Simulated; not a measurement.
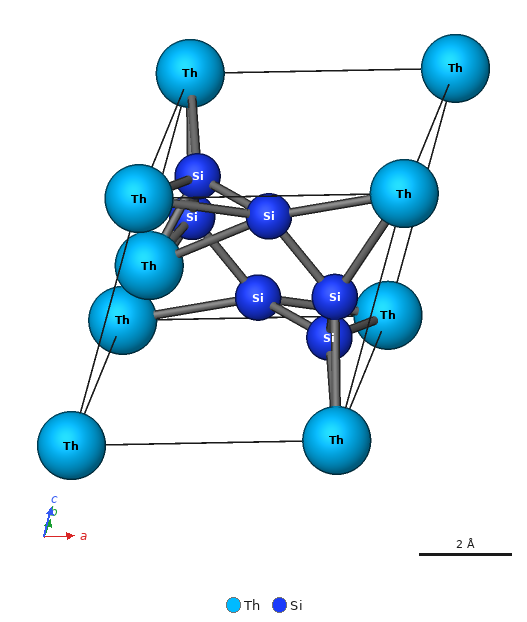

Figure 1. The structure as given in the input (ball-and-stick view of the cell of the calculation, seen at an oblique angle).

**Single-point calculation of ThSi₃**

System: ThSi₃ (defect cell, 8 atoms in the cell).
Method: DFT PBEsol, scalar-relativistic, plane waves, PAW, no spin polarisation.

Figures and captions count atoms from 1; the log counts them from 0 in places.

The program's output
```
Engine: dft, aarch64-unknown-linux-gnu
Pseudopotentials: kind: paw
Pseudopotential: Th, paw, valence charge 12, recommended cutoff 420 eV (normal), Th.paw
Pseudopotential: Si, paw, valence charge 4, recommended cutoff 420 eV (normal), Si.paw
Functional definition: PBEsol
  exchange = pbesol_x
  correlation = pbesol_c
Crystal: 8 atoms, lattice volume = 179.177 Å³
Basis set: ecut = 420 eV, 3517 PW (Γ), exchange–correlation on 80×80×80 points (8 copies of the dense FFT grid, shifted against one another)
Bands: 32, of which v1, the nominal top of the filled ones, is band 24 counted from 1 (23 counted from 0)
Symmetry: 1 space group operations
Space group: P1 (ITA 1), of the structure as read, at distance tolerance 5.6e-5 Å
k-points: 112 of 216 (time reversal used)
Non-local potential: Th, projectors of the file, l = 0: 3, l = 1: 2, l = 2: 2, l = 3: 3
Non-local potential: Si, projectors of the file, l = 0: 2, l = 1: 2, l = 2: 2
PAW form: soft (Blöchl's): semilocal exchange-correlation on the pseudo side does not see the compensation charge
PAW frozen core: Th, regenerated for the run's functional, and the local potential with it (the file was generated under x = pbe(κ = 0.804, μ = 0.2195149727645171), c = pbe(β = 0.06672455060314922))
PAW frozen core: Si, regenerated for the run's functional, and the local potential with it (the file was generated under x = pbe(κ = 0.804, μ = 0.2195149727645171), c = pbe(β = 0.06672455060314922))
PAW one-centre angular grid: Th, 590 points (default); XC on 64 Gauss nodes
PAW one-centre angular grid: Si, 110 points (default); XC on 64 Gauss nodes
Initial density: superposition of atomic densities (neutral atoms: chi_scale 0, normalization atom), corrected by the library's trained network
Initial wavefunctions: pseudopotential atomic-orbital guess
Functional: x = pbesol(κ = 0.804, μ = 0.12345679012345678), c = pbesol(β = 0.046)
SCF iter   1: F=—  HF=-29834.380429 eV  |F-HF|=—  |Δ(HF+E_count)|=         —  Δρ=7.77e-3  dr2=1.07e-1  ethr=1.77e-3  ⟨swp⟩=7.5  Hψ=20818  notcnv=0
preconditioner: auto → Kerker (q_TF=auto, 2.191 Å⁻¹)  [metal: Δε(μ)=0.016 eV  Ē_g=5.543 eV  σ=0.150 eV  W_gap=0.06  n_scr=26 (ndim 8)  ℏωp=15.7 eV  f_vac=0.007  D(μ)=5.82/eV (n_scr^D=50)]
SCF iter   2: F=—  HF=-29834.367634 eV  |F-HF|=—  |Δ(HF+E_count)|=   1.28e-2  Δρ=4.23e-3  dr2=2.49e-2  ethr=2.22e-4  ⟨swp⟩=1.2  Hψ=4633  notcnv=0  defer=12
SCF iter   3: F=—  HF=-29834.365521 eV  |F-HF|=—  |Δ(HF+E_count)|=   2.11e-3  Δρ=7.72e-4  dr2=2.06e-3  ethr=5.18e-5  ⟨swp⟩=2.8  Hψ=6060  notcnv=0  defer=12
SCF iter   4: F=—  HF=-29834.365503 eV  |F-HF|=—  |Δ(HF+E_count)|=   1.82e-5  Δρ=2.85e-4  dr2=3.40e-4  ethr=4.28e-6  ⟨swp⟩=2.9  Hψ=5978  notcnv=0  defer=12
SCF iter   5: F=—  HF=-29834.365549 eV  |F-HF|=—  |Δ(HF+E_count)|=   4.59e-5  Δρ=1.17e-4  dr2=8.90e-5  ethr=7.09e-7  ⟨swp⟩=2.6  Hψ=5274  notcnv=0  defer=12
SCF iter   6: F=—  HF=-29834.365553 eV  |F-HF|=—  |Δ(HF+E_count)|=   3.98e-6  Δρ=4.68e-5  dr2=1.18e-5  ethr=1.85e-7  ⟨swp⟩=2.1  Hψ=4679  notcnv=0  defer=27
SCF iter   7: F=—  HF=-29834.365558 eV  |F-HF|=—  |Δ(HF+E_count)|=   4.98e-6  Δρ=1.49e-5  dr2=1.09e-6  ethr=2.47e-8  ⟨swp⟩=2.2  Hψ=4867  notcnv=0  defer=27
SCF iter   8: F=—  HF=-29834.365558 eV  |F-HF|=—  |Δ(HF+E_count)|=   5.48e-7  Δρ=5.27e-6  dr2=1.58e-7  ethr=2.28e-9  ⟨swp⟩=2.2  Hψ=4927  notcnv=0  defer=27
SCF iter   9: F=-29834.365558 eV  HF=-29834.365558 eV  |F-HF|=2.36e-9  |Δ(HF+E_count)|=   5.31e-8  Δρ=1.79e-6  dr2=1.82e-8  ethr=2.08e-10  ⟨swp⟩=20.3  Hψ=31118  notcnv=0
SCF 1 converged in 9 iterations: F = -29834.365558 eV  dr2 = 1.82e-8
  greatest PAW one-centre occupation: 0.979 electrons in one spin orbital (limit 2), on the Th atom at site 1 (counted from 0), in its partial waves of l = 0
SCF converged after 9 iterations
Free energy (F): -29834.365558 eV
Harris-Foulkes:  -29834.365558 eV  (|F-HF|=2.36e-9)
Internal energy: -29834.300061 eV  (E = F + TS)
E sigma→0 (E₀):  -29834.332810 eV
Entropy (-TS):   -0.065497 eV (-8.187 meV/atom)
Fermi energy:    9.767413 eV
--- Per-component energies (eV) ---
  E_band       = -40.113779
  E_kinetic    = 719.210332
  E_local      = -1411.365716  (includes V_loc(G=0)·N_el)
  E_nonlocal   = 488.527181
  E_hartree    = 462.061031
  E_xc         = -1108.172252
  E_vxc        = -647.346792  (∫ρ·V_xc dr)
  E_paw        = -26745.394698  (= ΣΔE_a)
  E_vpaw       = -113.261689  (= ΣTr[D̂ρ^β])
  E_aug_tail   = 0.000037  (compensation charges beyond the density's cutoff)
  E_ewald      = -2239.629997
  E_core_change = 0.464021  (= ΣΔE_core)
  E_smearing   = -0.065497  (= −TS)
  E_closure    = -0.000000  (closes the sum)
  Σ components = -29834.365558   (vs F -29834.365558, Δ=0.00e0)
--- Forces (eV/Å), atoms counted from 1 ---
  atom   1  Th     7.18775237     2.59561089     0.20304737
  atom   2  Th    -1.39336811     0.69553550     0.08931425
  atom   3  Si    -3.69038124    -0.68817709     9.53469265
  atom   4  Si     0.25025871    -0.15894470     0.04277149
  atom   5  Si    -3.85130912    -0.39801579    -9.91046924
  atom   6  Si     0.67646413    -1.15550564     1.29504049
  atom   7  Si    -0.11091832     0.10323509     0.04444619
  atom   8  Si     0.93147390    -0.99374259    -1.29885282
  max |Σ_I F_I| component: 2.77e-5 eV/Å
--- Stress (GPa, compression-positive) ---
        8.098428      -1.568442      -0.366877
       -1.568442       0.367978      -0.400565
       -0.366877      -0.400565      36.180405
  P = ⅓ Tr σ = 14.8823 GPa (148.823 kbar)
--- Band table (eV; the first three rows and the last of 112) ---
  k-point 0: bands = ["-29.5759", "-29.1250", "-9.1625", "-8.8062", "-7.7624", "-7.6648", "-7.2816", "-6.5702", "-1.6277", "0.7793", "1.1733", "1.8063", "2.7510", "4.6052", "5.3716", "6.1453", "6.3757", "7.4005", "7.9777", "8.2111", "8.5041", "8.8314", "9.3704", "10.0842", "10.2607", "10.2971", "10.7705", "10.9300", "11.2577", "11.5165", "11.5840", "11.7130"]
  k-point 1: bands = ["-29.5746", "-29.1264", "-9.1749", "-8.7729", "-7.7621", "-7.6620", "-7.2850", "-6.6420", "-1.4497", "0.6647", "1.0606", "1.9498", "2.8742", "4.8312", "5.2911", "5.7786", "6.5007", "7.3570", "7.8709", "8.1512", "8.3719", "9.1125", "9.2780", "9.7099", "10.1961", "10.4590", "10.6287", "10.9876", "11.1141", "11.3396", "11.5057", "11.6637"]
  k-point 2: bands = ["-29.5719", "-29.1292", "-9.1988", "-8.7018", "-7.7595", "-7.6599", "-7.2873", "-6.7903", "-0.9823", "0.2541", "0.9093", "2.3292", "3.2304", "4.7241", "5.2243", "5.5526", "6.4744", "7.1725", "7.7456", "8.0339", "8.5335", "8.9180", "9.0987", "9.7864", "9.9355", "10.1798", "10.5655", "10.8393", "11.1637", "11.3389", "11.6319", "11.6810"]
  k-point 111: bands = ["-29.5729", "-29.1270", "-9.3099", "-8.8638", "-7.7382", "-7.7178", "-7.2842", "-6.5490", "0.0891", "0.9884", "1.2862", "1.8051", "2.2702", "4.1131", "4.9179", "5.2027", "6.0142", "6.9825", "7.4906", "7.8182", "8.5080", "8.6715", "9.3497", "9.7251", "10.2200", "10.5660", "10.7863", "11.0267", "11.2040", "11.2918", "11.5495", "11.7136"]
```

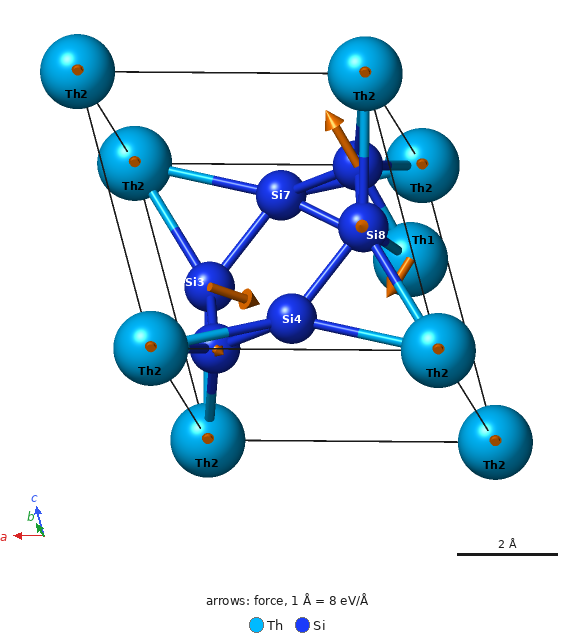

Figure 2. Forces on the atoms as orange arrows (ball-and-stick view of the cell of the calculation, seen at an oblique angle; atoms are numbered from 1 in the order of the input); the smallest are left out. The largest act on Si5 (10.64 eV/Å); Si3 (10.25 eV/Å); Th1 (7.64 eV/Å). The geometry is not a stationary point of this energy.

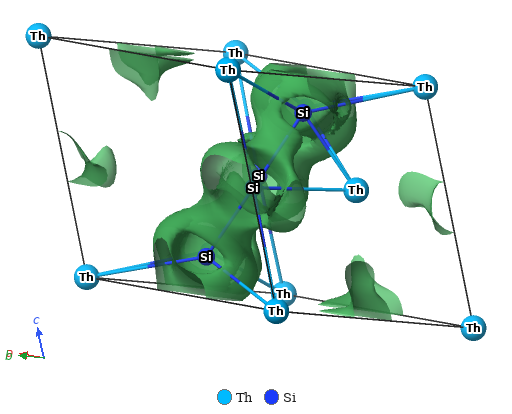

Figure 3. Isosurface of the ELF at 0.7 (green), seen at an oblique angle. Only the valence region is drawn (cores and ρ < 0.01 e/Å³ removed). Sticks mark near contacts. The outline is the calculation cell. Along the contacts the grid gives the following. Th–Si (2.22 Å): the ELF is about 0.70 at the midpoint. Si–Si (2.36 Å): the ELF peaks at about 0.90 between the atoms (localised, shared-pair bonding). Core electrons are frozen (PAW), so the fields are smoothed inside the atomic spheres.

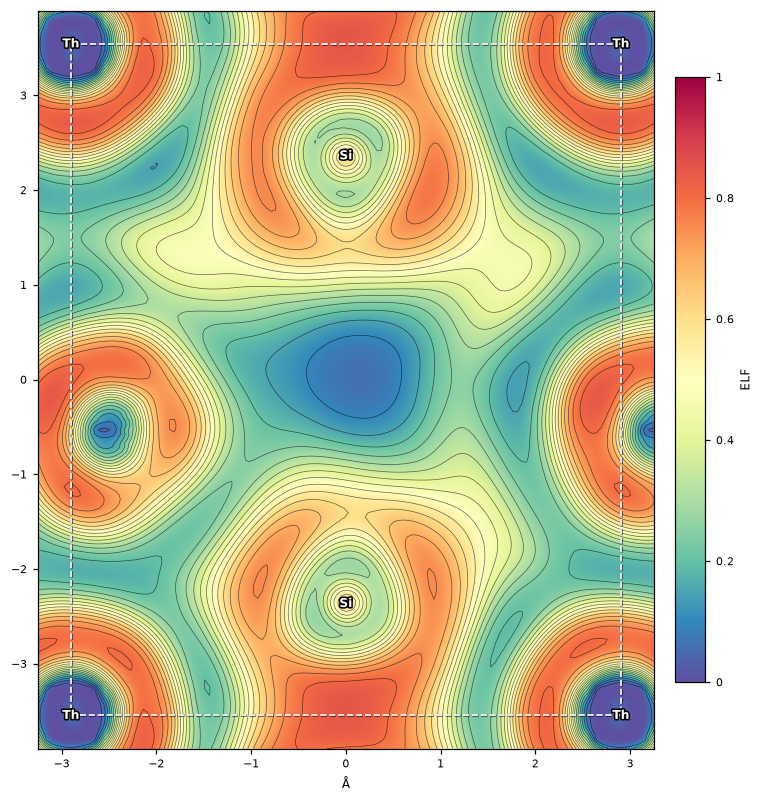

Figure 4. Electron localisation function on the (011) plane of the calculation cell. The plane passes through Th and Si nuclei. The strong features right at Th lie inside the PAW spheres (semicore, d or f shells) and say nothing about bonding.

This output came from the following input.

Input
```yaml
crystal:
  lattice:
    - [2.0463132402, 3.5443185001, -4.1174272388]
    - [2.0463132401, -3.5443185001, -4.1174272388]
    - [-4.0926264803, 0.0, -4.1174272388]
  atoms:
    - { symbol: Th, position: [0.0833333333, 0.3842711406, 0.5323955261] }
    - { symbol: Th, position: [0.0, 1.0, 0.0] }
    - { symbol: Si, position: [0.8333333333, 0.1666666667, 0.5] }
    - { symbol: Si, position: [0.5, 0.8333333333, 0.1666666667] }
    - { symbol: Si, position: [0.1666666667, 0.5, 0.8333333333] }
    - { symbol: Si, position: [0.8333333333, 0.5, 0.1666666667] }
    - { symbol: Si, position: [0.5, 0.1666666667, 0.8333333333] }
    - { symbol: Si, position: [0.1666666667, 0.8333333333, 0.5] }
basis:
  ecutwfc: 420
kpoints:
  mp_grid: { grid: [6, 6, 6] }
hamiltonian:
  xc: pbesol
scf:
  occupations: { method: gaussian, width: 0.15 }
output:
  forces: true
  stress: true
  eigenvalues: true
  write_density: true
  write_potential: true
  elf: true
  volumetric_format: npy
```

Launched with:
```bash
dft run input.yaml --threads 4 --pin off --max-ram 10240MiB --backend cpu --events-out ev --progress --plain --runs-dir out
```

Results in brief

- outcome: converged
- electrons treated: 48
- free energy: −29834.3656 eV
- Fermi energy: 9.767 eV
- gap on the k-point mesh: none (metallic)
- pressure: 14.88 GPa
- largest force (length of the vector): 10.640 eV/Å
- hardware: 4 threads of Arm Neoverse V2, 24 GiB of memory available, shared host
- wall time: 21 s (CPU time 84 s)
- peak memory: 0.8 GiB

Remarks

Spin–orbit coupling is left out, which matters for Th.
